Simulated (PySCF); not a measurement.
# C5H6BN: the cost of one run

The runs use PySCF 2.14.0, with density-fitted response routines of our own; the level of theory stands in each step. All values are computed, except where a source is named. Atoms are numbered from 0 throughout.

## 1. The starting structure

13 atoms, charge 0, multiplicity 1; geometry from: GFN2-xTB. The atoms were then displaced at random by about 0.01 Å, so the start is not that level's minimum.

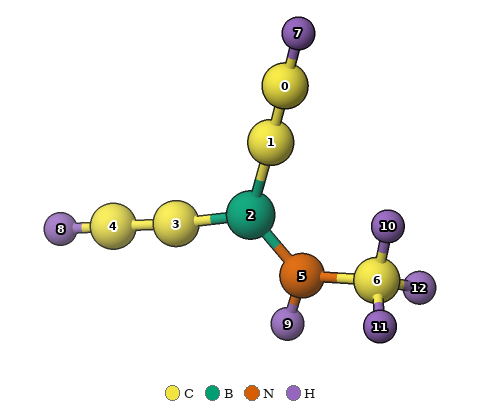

As it starts; carbon yellow, boron teal, nitrogen orange, hydrogen purple, atoms numbered; sticks join atoms by distance.

## 2. Optimising the geometry at PBE0-D3(BJ)/def2-SVP

Job settings and geometry (Å):

```
{"job": {"xc": "PBE0", "basis": "def2-SVP", "d3": "d3bj", "grid": 1, "shake": 0.01, "kind": "geom"}, "charge": 0, "multiplicity": 1}
C     -1.624020     1.561450     1.635910
C     -1.082310     0.773770     0.943570
B     -0.408850    -0.259650     0.058970
C     -1.208260    -1.258650    -0.700250
C     -1.940870    -2.050580    -1.297480
N      0.989500    -0.294680    -0.046170
C      1.960920     0.558910     0.604580
H     -2.126850     2.298630     2.226730
H     -2.548800    -2.723120    -1.784580
H      1.423320    -0.998580    -0.623610
H      1.412210     1.281210     1.230110
H      2.633690    -0.016070     1.248300
H      2.526150     1.110460    -0.142170
```

Run with:

```console
$ OMP_NUM_THREADS=1 python probes_run.py task.json out
```

This one command runs all jobs of the session in turn.

**Question.** How long does this first job take on 1 thread of Arm Neoverse V2, shared host, and how much memory does it need?

About 39 s, with a peak of 0.49 GiB.
